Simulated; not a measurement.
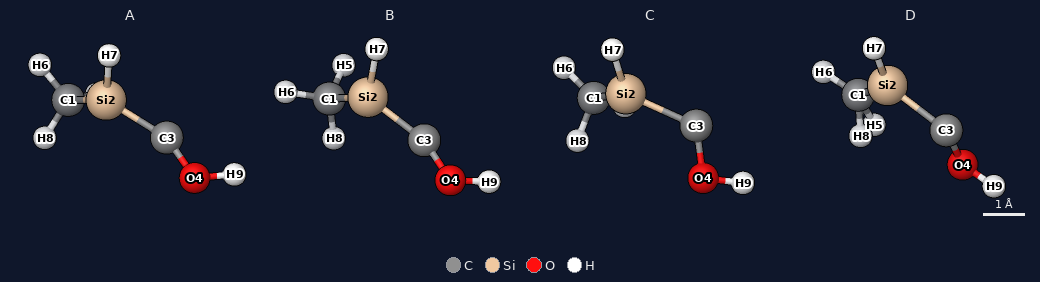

4 geometries from one relaxation of C₂H₅OSi (charge +1), in shuffled order. A ball-and-stick model, seen from a free direction.



Level of theory: RKS PBE-D4/def2-SVP. Set-up: force threshold 0.03 eV/Å; at most 250 steps.

Q: Put them in the order of the run, from the start to the converged end.

A: D, C, A, B. They are steps 0, 4, 10, 27, at +658.9 kJ/mol, +73.1 kJ/mol, +3.85 kJ/mol relative to the last. The largest move after the best rigid fit is that of H5, 1.50 Å. Largest moves by element: H 1.50 Å, O 1.07 Å, C 0.41 Å, Si 0.34 Å. Among the contacts that change: H5–H8 0.567 → 1.818 Å, C1–Si2 1.723 → 1.859 Å, Si2–C3 1.847 → 1.752 Å, C1–H8 1.060 → 1.107 Å. Bonds break: H5–H8 (0.57 → 1.82 Å). Bond angles that change, for instance: H5–C1–H8 30.6° → 110.1°, Si2–C3–O4 121.4° → 156.6°, Si2–C1–H6 123.5° → 108.1°. Among other motions, groups turn about Si2–C3 by about 95°. Over 25 accepted moves (27 points after the start) the energy falls by 658.9 kJ/mol. The largest force component goes from 16 to 0.014 eV/Å. The line search rejected the trial steps at points 13, 20 of the run, counted from 0. The forces were under the threshold at step 14 (counted from 0), but the run went on from there.

Timing: the run behind this (9 atoms in its input) took 37 s on 2 threads of Arm Neoverse V1. The command was `dft run in.yaml --threads 2 --pin off --events-out ev --progress --plain --max-ram 4352MiB`. The host was shared, so the time is rough. The program was a development build.
